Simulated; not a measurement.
**Run report: Ge2Si, single-point calculation**

Ge2Si (Fm-3m, 3 atoms in the cell), computed with DFT LDA, scalar-relativistic, plane waves, PAW, no spin polarisation.

Figures and captions count atoms from 1; the log counts them from 0 in places.

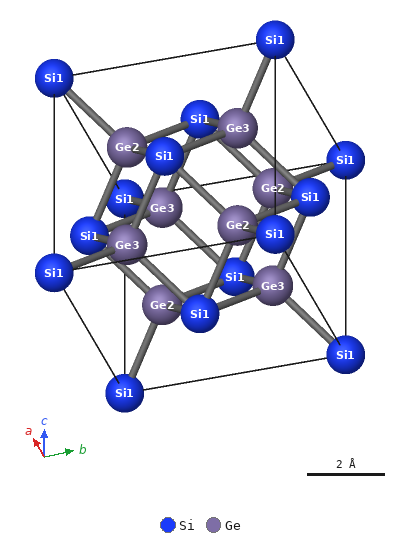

Figure 1. The input geometry (ball-and-stick view of the cell 4 times as large as that of the calculation, set on its symmetry axes, seen at an oblique angle; atoms are numbered from 1 in the order of the input). An atom can appear more than once, as a periodic image. Near neighbours in the periodic cell (some may lie outside the picture): Si has 8 Ge at 2.63 Å; Ge has 4 Si at 2.63 Å.

## Input
```yaml
crystal:
  lattice:
    - [0.0, 3.0410497065, 3.0410497065]
    - [3.0410497065, 0.0, 3.0410497065]
    - [3.0410497065, 3.0410497065, 0.0]
  atoms:
    - { symbol: Si, position: [0.0, 0.0, 0.0] }
    - { symbol: Ge, position: [0.25, 0.25, 0.25] }
    - { symbol: Ge, position: [0.75, 0.75, 0.75] }
basis:
  ecutwfc: 420
kpoints:
  mp_grid: { grid: [6, 6, 6] }
hamiltonian:
  xc: lda
scf:
  occupations: { method: gaussian, width: 0.05 }
output:
  forces: true
  stress: true
  eigenvalues: true
```

Run on 1 thread of Intel Xeon (Granite Rapids), 144 GiB of memory available, shared host.

Launched with:
```bash
dft run input.yaml --threads 1 --pin off --max-ram 1228MiB --backend cpu --events-out ev --progress --plain --runs-dir out
```

## Log
```
Engine: dft, x86_64-unknown-linux-gnu
Pseudopotentials: kind: paw
Pseudopotential: Si, paw, valence charge 4, recommended cutoff 420 eV (normal), Si.paw
Pseudopotential: Ge, paw, valence charge 14, recommended cutoff 420 eV (normal), Ge.paw
Functional definition: SPW92
  exchange = slater_x
  correlation = pw_c
Crystal: 3 atoms, lattice volume = 56.247 Å³
Basis set: ecut = 420 eV, 1067 PW (Γ)
Bands: 20, of which v1, the nominal top of the filled ones, is band 16 counted from 1 (15 counted from 0)
Symmetry: 48 space group operations
Space group: Fm-3m (ITA 225), of the structure as read, at distance tolerance 3.8e-5 Å
k-points: 16 of 216
Non-local potential: Si, projectors of the file, l = 0: 2, l = 1: 2, l = 2: 2
Non-local potential: Ge, projectors of the file, l = 0: 2, l = 1: 2, l = 2: 3, l = 3: 1
PAW form: soft (Blöchl's): semilocal exchange-correlation on the pseudo side does not see the compensation charge
PAW frozen core: Si, regenerated for the run's functional, and the local potential with it (the file was generated under x = pbe(κ = 0.804, μ = 0.2195149727645171), c = pbe(β = 0.06672455060314922))
PAW frozen core: Ge, regenerated for the run's functional, and the local potential with it (the file was generated under x = pbe(κ = 0.804, μ = 0.2195149727645171), c = pbe(β = 0.06672455060314922))
PAW one-centre angular grid: Si, 110 points (default); XC on 64 Gauss nodes
PAW one-centre angular grid: Ge, 590 points (default); XC on 64 Gauss nodes
Initial density: superposition of atomic densities (neutral atoms: chi_scale 0, normalization atom), corrected by the library's trained network
Initial wavefunctions: pseudopotential atomic-orbital guess
Functional: x = slater, c = lda
SCF iter   1: F=—  HF=-9038.947568 eV  |F-HF|=—  |Δ(HF+E_count)|=         —  Δρ=4.80e-3  dr2=7.86e-3  ethr=1.77e-3  ⟨swp⟩=5.2  Hψ=1485  notcnv=0
preconditioner: auto → LDOS  [insulator: Δε(μ)=0.174 eV  Ē_g=20.455 eV  σ=0.050 eV  W_gap=0.70  n_scr=14 (ndim 8)  ℏωp=28.0 eV  f_vac=0.012  D(μ)=3.75/eV (n_scr^D=50)  ε∞_Penn≈2.9  β→1.0]
SCF iter   2: F=—  HF=-9038.944535 eV  |F-HF|=—  |Δ(HF+E_count)|=   3.03e-3  Δρ=1.56e-3  dr2=1.62e-3  ethr=2.46e-5  ⟨swp⟩=2.0  Hψ=643  notcnv=0
SCF iter   3: F=—  HF=-9038.943797 eV  |F-HF|=—  |Δ(HF+E_count)|=   7.38e-4  Δρ=1.01e-3  dr2=4.12e-4  ethr=5.05e-6  ⟨swp⟩=2.0  Hψ=578  notcnv=0
SCF iter   4: F=—  HF=-9038.943530 eV  |F-HF|=—  |Δ(HF+E_count)|=   2.67e-4  Δρ=3.83e-4  dr2=1.22e-4  ethr=1.29e-6  ⟨swp⟩=2.0  Hψ=477  notcnv=0
SCF iter   5: F=—  HF=-9038.943499 eV  |F-HF|=—  |Δ(HF+E_count)|=   3.09e-5  Δρ=1.59e-4  dr2=2.10e-5  ethr=3.82e-7  ⟨swp⟩=2.0  Hψ=351  notcnv=0
SCF iter   6: F=—  HF=-9038.943498 eV  |F-HF|=—  |Δ(HF+E_count)|=   5.80e-7  Δρ=2.67e-5  dr2=6.20e-7  ethr=6.57e-8  ⟨swp⟩=2.0  Hψ=401  notcnv=0
SCF iter   7: F=-9038.943498 eV  HF=-9038.943498 eV  |F-HF|=5.50e-9  |Δ(HF+E_count)|=   1.61e-7  Δρ=2.84e-6  dr2=7.69e-9  ethr=3.13e-10  ⟨swp⟩=6.1  Hψ=1329  notcnv=0
SCF 1 converged in 7 iterations: F = -9038.943498 eV  dr2 = 7.69e-9
  greatest PAW one-centre occupation: 0.998 electrons in one spin orbital (limit 2), on the Ge atom at site 2 (counted from 0), in its partial waves of l = 2
SCF converged after 7 iterations
Free energy (F): -9038.943498 eV
Harris-Foulkes:  -9038.943498 eV  (|F-HF|=5.50e-9)
Internal energy: -9038.938945 eV  (E = F + TS)
E sigma→0 (E₀):  -9038.941222 eV
Entropy (-TS):   -0.004553 eV (-1.518 meV/atom)
Fermi energy:    9.569414 eV
--- Per-component energies (eV) ---
  E_band       = -253.782528
  E_kinetic    = 264.279685
  E_local      = -4761.309930  (includes V_loc(G=0)·N_el)
  E_nonlocal   = 864.020228
  E_hartree    = 2091.324511
  E_xc         = -206.722923
  E_vxc        = -179.084721  (∫ρ·V_xc dr)
  E_paw        = -4361.715141  (= ΣΔE_a)
  E_vpaw       = -624.335288  (= ΣTr[D̂ρ^β])
  E_aug_tail   = 0.000602  (compensation charges beyond the density's cutoff)
  E_ewald      = -2932.716960
  E_core_change = 3.900983  (= ΣΔE_core)
  E_smearing   = -0.004553  (= −TS)
  E_closure    = 0.000000  (closes the sum)
  Σ components = -9038.943498   (vs F -9038.943498, Δ=0.00e0)
--- Forces (eV/Å), atoms counted from 1 ---
  atom   1  Si    -0.00000000     0.00000000     0.00000000
  atom   2  Ge    -0.00000000     0.00000000     0.00000000
  atom   3  Ge    -0.00000000     0.00000000     0.00000000
  max |Σ_I F_I| component: 9.25e-18 eV/Å
--- Stress (GPa, compression-positive) ---
        0.114298       0.000000       0.000000
       -0.000000       0.114298      -0.000000
       -0.000000       0.000000       0.114298
  P = ⅓ Tr σ = 0.1143 GPa (1.143 kbar)
--- Band table (eV; the first three rows and the last of 16) ---
  k-point 0: bands = ["-15.2014", "-15.2014", "-15.1756", "-15.1756", "-15.1756", "-15.1189", "-15.1189", "-15.1189", "-15.0764", "-15.0764", "-3.7471", "5.2741", "7.9132", "7.9132", "7.9132", "8.5808", "8.5808", "8.5808", "8.6689", "13.7693"]
  k-point 1: bands = ["-15.1932", "-15.1932", "-15.1721", "-15.1713", "-15.1713", "-15.1224", "-15.1222", "-15.1222", "-15.0849", "-15.0849", "-3.4308", "3.8430", "6.3835", "7.3379", "7.3379", "8.9345", "9.1477", "9.1477", "11.7401", "12.9954"]
  k-point 2: bands = ["-15.1708", "-15.1708", "-15.1624", "-15.1598", "-15.1598", "-15.1321", "-15.1314", "-15.1314", "-15.1080", "-15.1080", "-2.5005", "1.3937", "5.5915", "6.8821", "6.8821", "9.0894", "9.0894", "9.6615", "13.3014", "13.8432"]
  k-point 15: bands = ["-15.1833", "-15.1739", "-15.1650", "-15.1539", "-15.1440", "-15.1422", "-15.1352", "-15.1225", "-15.1171", "-15.0933", "-0.0694", "0.6999", "1.1458", "4.1595", "6.8909", "9.9257", "10.5472", "13.3639", "14.2122", "15.8647"]
```

## Results in brief

```csv
quantity,value
outcome,converged
space group (tolerance 0.01 Å),Fm-3m (225)
electrons treated,32
free energy,−9038.9435 eV
Fermi energy,9.569 eV
gap on the k-point mesh,none (metallic)
pressure,0.11 GPa
largest force (length of the vector),under 0.001 eV/Å
wall time,0.75 s
peak memory,0.36 GiB
```
